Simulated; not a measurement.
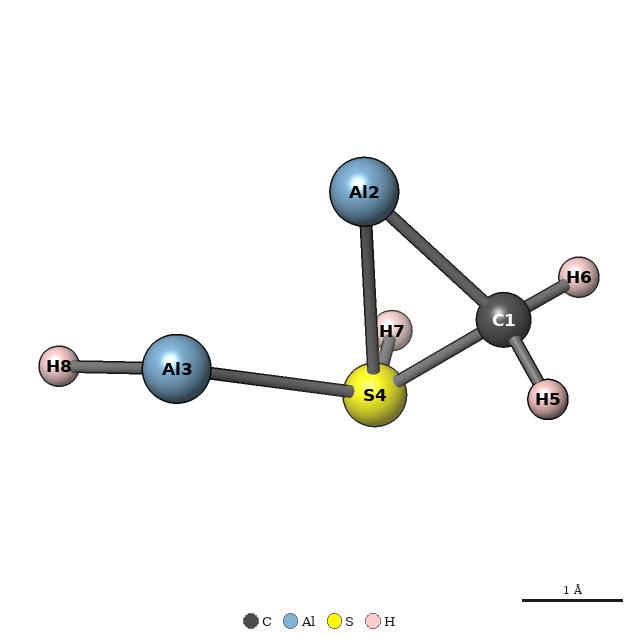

Orthographic view. Depth is shown by fading: the farther an atom, the more it takes the colour of the background. Computed geometry: PBE0-D4/def2-TZVP optimisation. No frequency run is at hand to confirm it as a minimum.

Give the geometry as a Z-matrix, atoms in numerical order, with these reference atoms: 2 to 1; 3 to 2, 1; 4 to 1, 2, 3; 5 to 1, 4, 3; 6 to 1, 5, 4; 7 to 4, 1, 5; 8 to 3, 4, 7.

```
C  
Al   1   2.034
Al   2   2.601   1    93.0
S    1   1.822   2    88.2   3    34.4
H    1   1.088   4   107.0   3    90.4
H    1   1.091   5   109.2   4  -117.3
H    4   1.352   1   101.7   5  -139.1
H    3   1.620   4    97.7   7    42.3
```

The PBE0-D4/def2-TZVP run behind this (8 atoms in its input) took 46 s of wall time on 2 threads of Intel Xeon Platinum 8259CL. The host was shared, so the time is rough. The program was a development build.
